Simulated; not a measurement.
W (Im-3m, No. 229): the input geometry of an electronic-structure calculation (not necessarily at equilibrium).

```yaml
crystal:
  lattice:
    - [3.22005, 0.00000, 0.00000]
    - [0.00000, 3.22005, 0.00000]
    - [0.00000, 0.00000, 3.22005]
  atoms:
    - { symbol: W, position: [0.00000, 0.00000, 0.00000] }
    - { symbol: W, position: [0.50000, 0.50000, 0.50000] }
```

Q: What will a dark-field STEM-like image along [221] show? Simulation: incoherent imaging, intensity Z^1.7 per atom, probe width 0.54 Å, thin sample. The probe carries 15 % of its weight in a tail 2.5 times as wide. The display is stretched by a gamma of 0.65; percentages refer to the linear signal. Shot noise and a slight drift were added.

A: The columns repeat on a rectangular net of 0.76 × 2.28 Å (plane group p2mm). All columns are alike (W). The shortest distance between visible columns is 0.76 Å in projection. Along the beam the structure repeats every 9.66 Å (by the cell; the image doesn't show it).

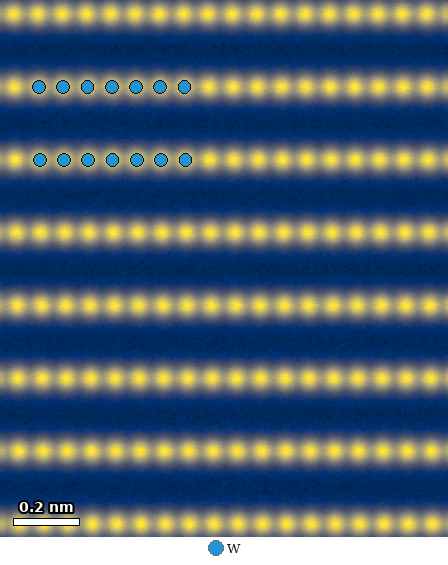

The simulated image, with the columns of the model marked in one corner.

Cost: the calculation behind this took 4.7 s of wall time on 2 threads (processor not recorded). The program was a development build.
